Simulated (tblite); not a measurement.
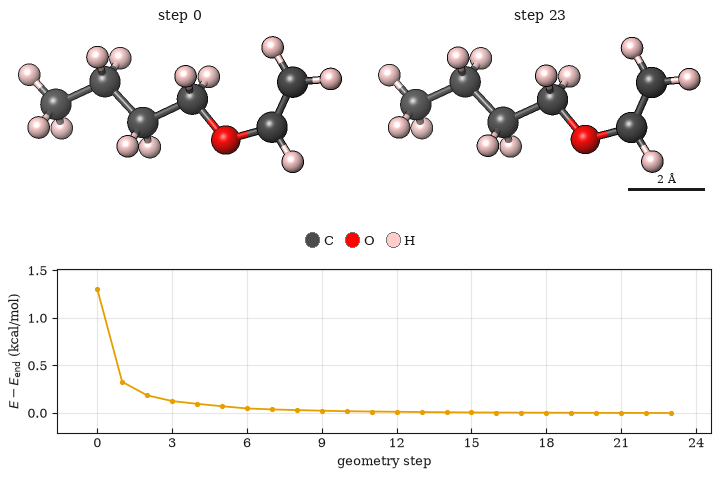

First and last geometry of a relaxation of C₆H₁₂O, with the history of the run. Style: ball-and-stick. Shown at a tilt.

Computed with GFN2-xTB geometry optimisation, gas phase in tblite. 

Question: What do the curves and the structures tell?

Answer: It converged. The atom that moves furthest after the best rigid fit is an H atom (0.040 Å). By element the largest moves are H 0.040 Å, C 0.032 Å, O 0.020 Å. Near-neighbour distances that change, for instance: C–O 1.447 → 1.414 Å, C–H 1.107 → 1.092 Å, C–H 1.097 → 1.082 Å, C–H 1.082 → 1.092 Å. Among the angles between lasting bonds that change: H–C–H 110.9° → 108.3°. Over 23 geometry steps the energy falls by 1.31 kcal/mol.
